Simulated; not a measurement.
# Molecular dynamics, with input and output: SnC$_{3}$ (part 1 of 2)

- system: SnC$_{3}$ (4 atoms in the cell)
- method: DFT, PBEsol, plane waves, PAW, no spin polarisation

The structure was built on a prototype by a generator. The geometry comes from this level: r2SCAN. It belongs to a series of runs on one base structure; here: NVT, Langevin thermostat at 450 K.

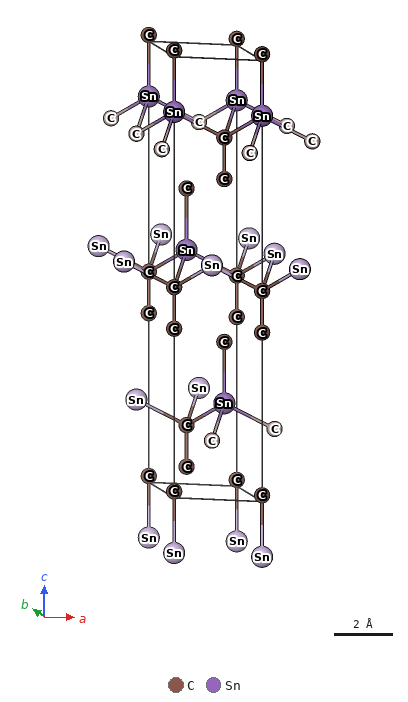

Figure 1. The starting structure (ball-and-stick view of the cell 3 times as large as that of the calculation, set on its symmetry axes, seen slightly off an axis; neighbours outside the cell are drawn fainter). An atom can appear more than once, as a periodic image.

Input file
```yaml
crystal:
  lattice:
    - [1.5669476268, 0.9046776341, 5.1713512521]
    - [-1.5669476268, 0.9046776341, 5.1713512521]
    - [0.0, -1.8093552682, 5.1713512521]
  atoms:
    - { symbol: C, position: [1.0142625339, 0.0142625339, 0.0142625339] }
    - { symbol: C, position: [0.4775486065, 0.4775486065, 0.4775486065] }
    - { symbol: C, position: [0.3833323659, 0.3833323659, 0.3833323659] }
    - { symbol: Sn, position: [0.8748564938, 0.8748564938, 0.8748564938] }
kpoints:
  mp_grid: { grid: [6, 6, 6] }
hamiltonian:
  xc: pbesol
scf:
  occupations: { method: fermi_dirac, width: 0.039 }
md:
  ensemble: nvt_langevin
  temperature: 450
  timestep: 1.5
  n_steps: 30
  initial_velocities: maxwell_boltzmann
  seed: 9721
```

Hardware: 4 threads of Arm Neoverse V1, 112 GiB of memory available, shared host.

Run as:
```bash
dft run input.yaml --threads 4 --pin off --max-ram 3686MiB --backend cpu --events-out ev --progress --plain --runs-dir out
```

The program's output
```
Warning: md: disabling space-group detection — thermal motion breaks the input geometry's symmetry, so no spatial operation reduces the k-mesh or symmetrises the density; time reversal is kept, so that k and −k are solved as one point where they differ and the mesh holds both, and exact exchange and, on two spinor components, a DFT+U term hold to it where the run has them: on two components no moment then forms, and a state that bears one, which a typed moment (crystal.atoms[].spin; refused beside efield: under a hybrid functional) reaches, can lie lower, under hf by electronvolts; crystal.symmetry.detect: false (a key that needs symmetry detection or time reversal refuses this as the deck is read) with time_reversal: false beside it drops time reversal too
basis.fft_grid_basis auto: the FFT boxes are laid along the combinations [[1, 0, -1], [0, 1, -1], [0, 0, 1]] of the cell's own vectors, 3.134, 3.134 and 5.479 Å long. The dense box has 24×24×40 points. Along the cell's own vectors, as sized, it would have 40×40×40, 2.78 times as many. Of the 6 symmetry operations that the crystal satisfies within crystal.symmetry.tolerance (time reversal apart; of a slab, those that keep its plane) the dense box along the cell's own vectors carries 6, and the one as laid loses 4 of those. basis.fft_grid_basis: typed keeps the cell's own vectors: state it where this run's energies or levels are differenced outside the engine with another run's, or held beside a run that keeps those vectors.
Engine: dft, aarch64-unknown-linux-gnu
Pseudopotentials: kind: paw
Pseudopotential: C, paw, valence charge 4, recommended cutoff 420 eV (normal), C.paw
Pseudopotential: Sn, paw, valence charge 14, recommended cutoff 420 eV (normal), Sn.paw
Functional definition: PBEsol
  exchange = pbesol_x
  correlation = pbesol_c
Crystal: 4 atoms, lattice volume = 43.985 Å³
Basis set: ecut = 420 eV, 845 PW (Γ), FFT grids on a1−a3, a2−a3, a3, exchange–correlation on 48×48×80 points (8 copies of the dense FFT grid, shifted against one another)
Bands: 17, of which v1, the nominal top of the filled ones, is band 13 counted from 1 (12 counted from 0)
Symmetry: 1 space group operations
k-points: 112 of 216 (time reversal used)
Non-local potential: C, projectors of the file, l = 0: 2, l = 1: 2, l = 2: 1
Non-local potential: Sn, projectors of the file, l = 0: 2, l = 1: 2, l = 2: 2, l = 3: 2
PAW form: soft (Blöchl's): semilocal exchange-correlation on the pseudo side does not see the compensation charge
PAW frozen core: C, regenerated for the run's functional, and the local potential with it (the file was generated under x = pbe(κ = 0.804, μ = 0.2195149727645171), c = pbe(β = 0.06672455060314922))
PAW frozen core: Sn, regenerated for the run's functional, and the local potential with it (the file was generated under x = pbe(κ = 0.804, μ = 0.2195149727645171), c = pbe(β = 0.06672455060314922))
PAW one-centre angular grid: C, 110 points (default); XC on 64 Gauss nodes
PAW one-centre angular grid: Sn, 590 points (default); XC on 64 Gauss nodes
Initial density: superposition of atomic densities (neutral atoms: chi_scale 0, normalization atom), corrected by the library's trained network
Initial wavefunctions: pseudopotential atomic-orbital guess
Functional: x = pbesol(κ = 0.804, μ = 0.12345679012345678), c = pbesol(β = 0.046)
SCF iter   1: F=—  HF=-6683.758722 eV  |F-HF|=—  |Δ(HF+E_count)|=         —  Δρ=1.46e-2  dr2=1.76e-1  ethr=1.77e-3  ⟨swp⟩=6.1  Hψ=10241  notcnv=0
preconditioner: auto → none  [insulator: Δε(μ)=0.347 eV  Ē_g=16.511 eV  σ=0.039 eV  W_gap=0.98  n_scr=16 (ndim 8)  ℏωp=28.5 eV  f_vac=0.000  D(μ)=0.01/eV (n_scr^D=0)  ε∞_Penn≈4.0]
SCF iter   2: F=—  HF=-6683.712825 eV  |F-HF|=—  |Δ(HF+E_count)|=   4.59e-2  Δρ=4.85e-3  dr2=9.89e-3  ethr=6.76e-4  ⟨swp⟩=2.0  Hψ=3238  notcnv=0
SCF iter   3: F=—  HF=-6683.710389 eV  |F-HF|=—  |Δ(HF+E_count)|=   2.44e-3  Δρ=1.03e-3  dr2=3.78e-4  ethr=3.80e-5  ⟨swp⟩=2.5  Hψ=3096  notcnv=0
SCF iter   4: F=—  HF=-6683.710397 eV  |F-HF|=—  |Δ(HF+E_count)|=   7.62e-6  Δρ=3.81e-4  dr2=6.89e-5  ethr=1.45e-6  ⟨swp⟩=2.8  Hψ=3345  notcnv=0
SCF iter   5: F=—  HF=-6683.710389 eV  |F-HF|=—  |Δ(HF+E_count)|=   7.87e-6  Δρ=1.23e-4  dr2=5.92e-6  ethr=2.65e-7  ⟨swp⟩=2.0  Hψ=3111  notcnv=0
SCF iter   6: F=—  HF=-6683.710387 eV  |F-HF|=—  |Δ(HF+E_count)|=   1.46e-6  Δρ=2.01e-5  dr2=1.05e-7  ethr=2.28e-8  ⟨swp⟩=2.4  Hψ=2753  notcnv=0
SCF iter   7: F=—  HF=-6683.710388 eV  |F-HF|=—  |Δ(HF+E_count)|=   9.11e-7  Δρ=3.50e-6  dr2=2.53e-9  ethr=1.54e-11  ⟨swp⟩=4.5  Hψ=8814  notcnv=0
SCF iter   8: F=-6683.710388 eV  HF=-6683.710388 eV  |F-HF|=5.37e-11  |Δ(HF+E_count)|=   2.45e-9  Δρ=7.45e-7  dr2=1.41e-10  ethr=9.72e-12  ⟨swp⟩=2.7  Hψ=7108  notcnv=0
SCF 1 converged in 8 iterations: F = -6683.710388 eV  dr2 = 1.41e-10
  greatest PAW one-centre occupation: 0.992 electrons in one spin orbital (limit 2), on the Sn atom at site 3 (counted from 0), in its partial waves of l = 2
md step     0: t =     0.00 fs  T =   337.5 K  F+E_penalty+E_count = -6683.71038816 eV  E_kin = 0.174501 eV  (8 SCF iters)
Initial density: handed on by an earlier stage of this run
Initial wavefunctions: those handed on with the density
iter 1 solved again at ethr=1.84e-5 eV; its pass at ethr=3.10e-3 eV (dr2=4.77e-3 eV) is discarded
SCF iter   1: F=—  HF=-6683.705099 eV  |F-HF|=—  |Δ(HF+E_count)|=         —  Δρ=3.16e-3  dr2=4.67e-3  ethr=1.84e-5  ⟨swp⟩=1.9  Hψ=12934  notcnv=0
preconditioner: auto → Kerker (q_TF=auto, 2.499 Å⁻¹)  [metal: Δε(μ)=0.018 eV  Ē_g=16.375 eV  σ=0.039 eV  W_gap=0.12  n_scr=16 (ndim 8)  ℏωp=28.5 eV  f_vac=0.000  D(μ)=0.25/eV (n_scr^D=0)]
SCF iter   2: F=—  HF=-6683.704030 eV  |F-HF|=—  |Δ(HF+E_count)|=   1.07e-3  Δρ=1.75e-3  dr2=1.56e-3  ethr=1.79e-5  ⟨swp⟩=1.0  Hψ=1904  notcnv=0
SCF iter   3: F=—  HF=-6683.703526 eV  |F-HF|=—  |Δ(HF+E_count)|=   5.04e-4  Δρ=3.31e-4  dr2=6.69e-5  ethr=5.99e-6  ⟨swp⟩=2.0  Hψ=2642  notcnv=0
SCF iter   4: F=—  HF=-6683.703512 eV  |F-HF|=—  |Δ(HF+E_count)|=   1.42e-5  Δρ=1.46e-4  dr2=1.89e-5  ethr=2.57e-7  ⟨swp⟩=2.1  Hψ=2599  notcnv=0
SCF iter   5: F=—  HF=-6683.703506 eV  |F-HF|=—  |Δ(HF+E_count)|=   6.05e-6  Δρ=4.69e-5  dr2=2.37e-6  ethr=7.28e-8  ⟨swp⟩=2.2  Hψ=2594  notcnv=0
SCF iter   6: F=—  HF=-6683.703506 eV  |F-HF|=—  |Δ(HF+E_count)|=   4.71e-7  Δρ=1.57e-5  dr2=2.72e-7  ethr=9.13e-9  ⟨swp⟩=2.5  Hψ=3372  notcnv=0
SCF iter   7: F=—  HF=-6683.703506 eV  |F-HF|=—  |Δ(HF+E_count)|=   3.11e-8  Δρ=4.83e-6  dr2=1.50e-8  ethr=1.05e-9  ⟨swp⟩=3.0  Hψ=3456  notcnv=0
SCF iter   8: F=-6683.703506 eV  HF=-6683.703506 eV  |F-HF|=5.28e-11  |Δ(HF+E_count)|=  3.55e-10  Δρ=1.23e-6  dr2=8.49e-10  ethr=1.54e-11  ⟨swp⟩=5.0  Hψ=7225  notcnv=0
SCF 2 converged in 8 iterations: F = -6683.703506 eV  dr2 = 8.49e-10
md step     1: t =     1.50 fs  T =   327.1 K  F+E_penalty+E_count = -6683.70350608 eV  E_kin = 0.169117 eV  (8 SCF iters)
[... from here on the SCF iterations and repeated set-up lines of each step are left out, up to the last step ...]
SCF 3 converged in 8 iterations: F = -6683.682587 eV  dr2 = 9.35e-10
md step     2: t =     3.00 fs  T =   243.6 K  F+E_penalty+E_count = -6683.68258692 eV  E_kin = 0.125972 eV  (8 SCF iters)
SCF 4 converged in 8 iterations: F = -6683.654930 eV  dr2 = 4.86e-10
md step     3: t =     4.50 fs  T =   199.1 K  F+E_penalty+E_count = -6683.65493011 eV  E_kin = 0.102918 eV  (8 SCF iters)
SCF 5 converged in 8 iterations: F = -6683.631031 eV  dr2 = 2.03e-10
md step     4: t =     6.00 fs  T =   146.6 K  F+E_penalty+E_count = -6683.63103079 eV  E_kin = 0.075806 eV  (8 SCF iters)
SCF 6 converged in 6 iterations: F = -6683.617739 eV  dr2 = 1.51e-9
md step     5: t =     7.50 fs  T =   135.6 K  F+E_penalty+E_count = -6683.61773901 eV  E_kin = 0.070122 eV  (6 SCF iters)
SCF 7 converged in 6 iterations: F = -6683.613493 eV  dr2 = 2.18e-10
md step     6: t =     9.00 fs  T =   153.8 K  F+E_penalty+E_count = -6683.61349283 eV  E_kin = 0.079532 eV  (6 SCF iters)
SCF 8 converged in 6 iterations: F = -6683.615264 eV  dr2 = 2.54e-10
md step     7: t =    10.50 fs  T =   204.5 K  F+E_penalty+E_count = -6683.61526424 eV  E_kin = 0.105745 eV  (6 SCF iters)
SCF 9 converged in 5 iterations: F = -6683.619393 eV  dr2 = 1.06e-9
md step     8: t =    12.00 fs  T =   190.3 K  F+E_penalty+E_count = -6683.61939251 eV  E_kin = 0.098371 eV  (5 SCF iters)
SCF 10 converged in 6 iterations: F = -6683.622093 eV  dr2 = 4.58e-10
md step     9: t =    13.50 fs  T =   203.6 K  F+E_penalty+E_count = -6683.62209287 eV  E_kin = 0.105292 eV  (6 SCF iters)
SCF 11 converged in 7 iterations: F = -6683.616779 eV  dr2 = 1.21e-10
md step    10: t =    15.00 fs  T =   221.2 K  F+E_penalty+E_count = -6683.61677902 eV  E_kin = 0.114361 eV  (7 SCF iters)
SCF 12 converged in 5 iterations: F = -6683.605547 eV  dr2 = 1.13e-10
md step    11: t =    16.50 fs  T =   232.3 K  F+E_penalty+E_count = -6683.60554719 eV  E_kin = 0.120119 eV  (5 SCF iters)
SCF 13 converged in 4 iterations: F = -6683.592113 eV  dr2 = 1.34e-9
md step    12: t =    18.00 fs  T =   253.8 K  F+E_penalty+E_count = -6683.59211280 eV  E_kin = 0.131249 eV  (4 SCF iters)
SCF 14 converged in 4 iterations: F = -6683.585032 eV  dr2 = 3.57e-9
md step    13: t =    19.50 fs  T =   237.1 K  F+E_penalty+E_count = -6683.58503150 eV  E_kin = 0.122611 eV  (4 SCF iters)
SCF 15 converged in 6 iterations: F = -6683.591879 eV  dr2 = 8.07e-10
md step    14: t =    21.00 fs  T =   222.3 K  F+E_penalty+E_count = -6683.59187872 eV  E_kin = 0.114939 eV  (6 SCF iters)
SCF 16 converged in 5 iterations: F = -6683.609905 eV  dr2 = 1.59e-9
md step    15: t =    22.50 fs  T =   211.4 K  F+E_penalty+E_count = -6683.60990497 eV  E_kin = 0.109321 eV  (5 SCF iters)
SCF 17 converged in 6 iterations: F = -6683.631904 eV  dr2 = 4.77e-10
md step    16: t =    24.00 fs  T =   286.3 K  F+E_penalty+E_count = -6683.63190378 eV  E_kin = 0.148036 eV  (6 SCF iters)
SCF 18 converged in 5 iterations: F = -6683.649337 eV  dr2 = 3.22e-9
md step    17: t =    25.50 fs  T =   296.7 K  F+E_penalty+E_count = -6683.64933667 eV  E_kin = 0.153410 eV  (5 SCF iters)
SCF 19 converged in 6 iterations: F = -6683.658084 eV  dr2 = 1.88e-9
md step    18: t =    27.00 fs  T =   359.2 K  F+E_penalty+E_count = -6683.65808355 eV  E_kin = 0.185720 eV  (6 SCF iters)
SCF 20 converged in 6 iterations: F = -6683.655755 eV  dr2 = 6.60e-10
md step    19: t =    28.50 fs  T =   378.9 K  F+E_penalty+E_count = -6683.65575548 eV  E_kin = 0.195897 eV  (6 SCF iters)
SCF 21 converged in 8 iterations: F = -6683.643838 eV  dr2 = 4.14e-10
md step    20: t =    30.00 fs  T =   316.7 K  F+E_penalty+E_count = -6683.64383844 eV  E_kin = 0.163761 eV  (8 SCF iters)
SCF 22 converged in 5 iterations: F = -6683.627444 eV  dr2 = 1.90e-9
md step    21: t =    31.50 fs  T =   269.0 K  F+E_penalty+E_count = -6683.62744447 eV  E_kin = 0.139098 eV  (5 SCF iters)
SCF 23 converged in 5 iterations: F = -6683.611173 eV  dr2 = 7.71e-10
md step    22: t =    33.00 fs  T =   219.9 K  F+E_penalty+E_count = -6683.61117297 eV  E_kin = 0.113690 eV  (5 SCF iters)
SCF 24 converged in 5 iterations: F = -6683.599322 eV  dr2 = 1.12e-9
md step    23: t =    34.50 fs  T =   247.6 K  F+E_penalty+E_count = -6683.59932246 eV  E_kin = 0.128043 eV  (5 SCF iters)
SCF 25 converged in 5 iterations: F = -6683.597116 eV  dr2 = 1.46e-9
md step    24: t =    36.00 fs  T =   232.6 K  F+E_penalty+E_count = -6683.59711623 eV  E_kin = 0.120243 eV  (5 SCF iters)
SCF 26 converged in 6 iterations: F = -6683.602339 eV  dr2 = 9.48e-10
md step    25: t =    37.50 fs  T =   210.6 K  F+E_penalty+E_count = -6683.60233949 eV  E_kin = 0.108892 eV  (6 SCF iters)
SCF 27 converged in 6 iterations: F = -6683.610497 eV  dr2 = 5.58e-10
md step    26: t =    39.00 fs  T =   204.0 K  F+E_penalty+E_count = -6683.61049708 eV  E_kin = 0.105459 eV  (6 SCF iters)
SCF 28 converged in 5 iterations: F = -6683.619403 eV  dr2 = 3.17e-9
md step    27: t =    40.50 fs  T =   218.2 K  F+E_penalty+E_count = -6683.61940289 eV  E_kin = 0.112838 eV  (5 SCF iters)
SCF 29 converged in 5 iterations: F = -6683.622845 eV  dr2 = 1.15e-9
md step    28: t =    42.00 fs  T =   214.6 K  F+E_penalty+E_count = -6683.62284481 eV  E_kin = 0.110974 eV  (5 SCF iters)
SCF 30 converged in 6 iterations: F = -6683.619317 eV  dr2 = 5.26e-10
md step    29: t =    43.50 fs  T =   241.7 K  F+E_penalty+E_count = -6683.61931713 eV  E_kin = 0.124985 eV  (6 SCF iters)
iter 1 solved again at ethr=1.29e-5 eV; its pass at ethr=3.10e-3 eV (dr2=3.35e-3 eV) is discarded
SCF iter   1: F=—  HF=-6683.612127 eV  |F-HF|=—  |Δ(HF+E_count)|=         —  Δρ=2.21e-3  dr2=3.48e-3  ethr=1.29e-5  ⟨swp⟩=1.3  Hψ=13312  notcnv=0
preconditioner: auto → Kerker (q_TF=auto, 2.499 Å⁻¹)  [metal: Δε(μ)=0.115 eV  Ē_g=16.345 eV  σ=0.039 eV  W_gap=0.49  n_scr=16 (ndim 8)  ℏωp=28.5 eV  f_vac=0.000  D(μ)=0.20/eV (n_scr^D=0)]
SCF iter   2: F=—  HF=-6683.611508 eV  |F-HF|=—  |Δ(HF+E_count)|=   6.19e-4  Δρ=1.19e-3  dr2=1.16e-3  ethr=1.29e-5  ⟨swp⟩=1.0  Hψ=1904  notcnv=0
SCF iter   3: F=—  HF=-6683.611196 eV  |F-HF|=—  |Δ(HF+E_count)|=   3.12e-4  Δρ=2.35e-4  dr2=7.58e-5  ethr=4.45e-6  ⟨swp⟩=2.1  Hψ=2391  notcnv=0
SCF iter   4: F=—  HF=-6683.611177 eV  |F-HF|=—  |Δ(HF+E_count)|=   1.91e-5  Δρ=1.35e-4  dr2=1.29e-5  ethr=2.92e-7  ⟨swp⟩=2.4  Hψ=2474  notcnv=0
SCF iter   5: F=—  HF=-6683.611175 eV  |F-HF|=—  |Δ(HF+E_count)|=   2.04e-6  Δρ=5.53e-5  dr2=1.94e-6  ethr=4.97e-8  ⟨swp⟩=2.0  Hψ=2658  notcnv=0
SCF iter   6: F=—  HF=-6683.611173 eV  |F-HF|=—  |Δ(HF+E_count)|=   1.46e-6  Δρ=1.82e-5  dr2=1.85e-7  ethr=7.48e-9  ⟨swp⟩=2.2  Hψ=2667  notcnv=0
SCF iter   7: F=—  HF=-6683.611173 eV  |F-HF|=—  |Δ(HF+E_count)|=   1.15e-8  Δρ=4.40e-6  dr2=1.18e-8  ethr=7.10e-10  ⟨swp⟩=2.1  Hψ=2671  notcnv=0
SCF iter   8: F=-6683.611173 eV  HF=-6683.611173 eV  |F-HF|=7.02e-10  |Δ(HF+E_count)|=   2.85e-9  Δρ=1.53e-6  dr2=1.60e-9  ethr=1.54e-11  ⟨swp⟩=5.2  Hψ=7076  notcnv=0
SCF 31 converged in 8 iterations: F = -6683.611173 eV  dr2 = 1.60e-9
md step    30: t =    45.00 fs  T =   250.7 K  F+E_penalty+E_count = -6683.61117342 eV  E_kin = 0.129628 eV  (8 SCF iters)
```

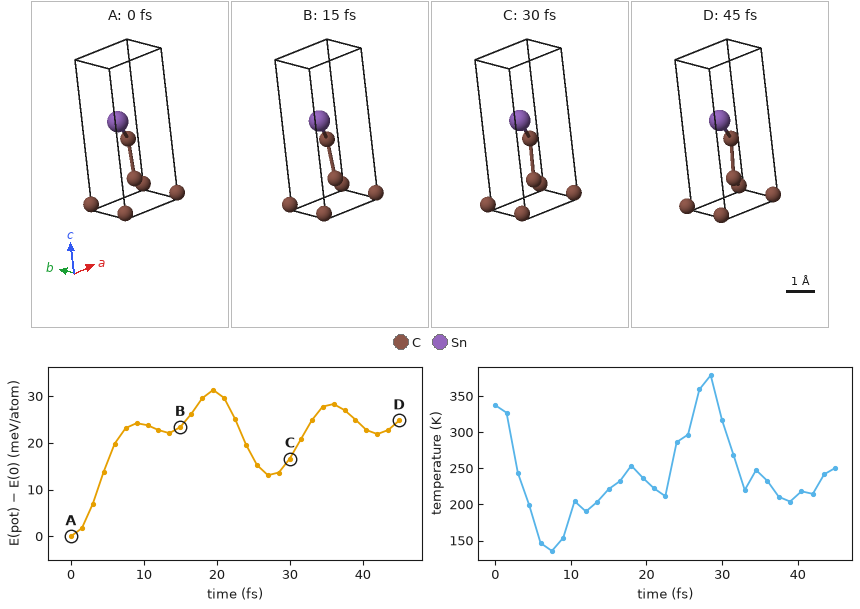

Figure 2. Frames of the molecular dynamics (ball-and-stick, reduced simulation cell, seen slightly off an axis) above the curves, on which the letters mark them. The trajectory kept here has 31 frames over 45 fs. The temperature starts at 338 K, ranges from 136 to 379 K and averages 260 K over the second half. The potential energy ends 24.8 meV/atom above its first value. With the common drift removed, the root-mean-square displacement is 0.13 Å.

Timing: the PBEsol dynamics run behind this (4 atoms in its input) took 59 s of wall time on 4 threads of Arm Neoverse V1. The machine was shared, and the program was a development build.
